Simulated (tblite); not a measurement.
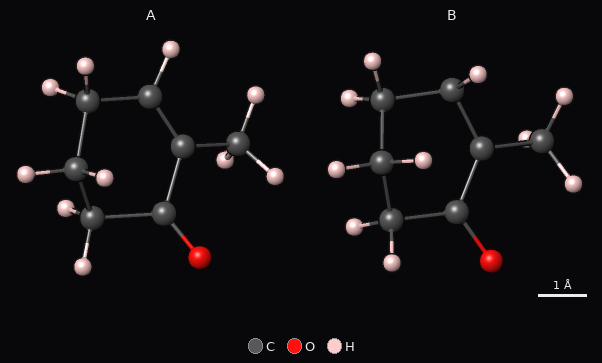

Two geometries of C7H10O (charge +1, multiplicity 2), drawn at one scale. One is the start of a relaxation, the other its converged end. A ball-and-stick model, seen from a free direction.

Theory: GFN2-xTB geometry optimisation, gas phase (tblite). 

Which one is relaxed?

Answer. Structure A is the relaxed one. The energy falls by 189.2 kJ/mol in 99 geometry steps. The atom that moves furthest after the best rigid fit is an H atom (1.10 Å). By element the largest moves are H 1.10 Å, O 0.52 Å, C 0.36 Å. Near-neighbour distances that change, for instance: C–C 1.474 → 1.345 Å, C–O 1.281 → 1.185 Å, C–C 1.450 → 1.499 Å, C–C 1.524 → 1.480 Å. Bond angles that change, for instance: C–C–C 112.5° → 125.3°, C–C–H 106.5° → 116.1°, C–C–C 117.8° → 127.1°. The run took 0.94 s on 1 thread of Arm Neoverse N1 (shared host).
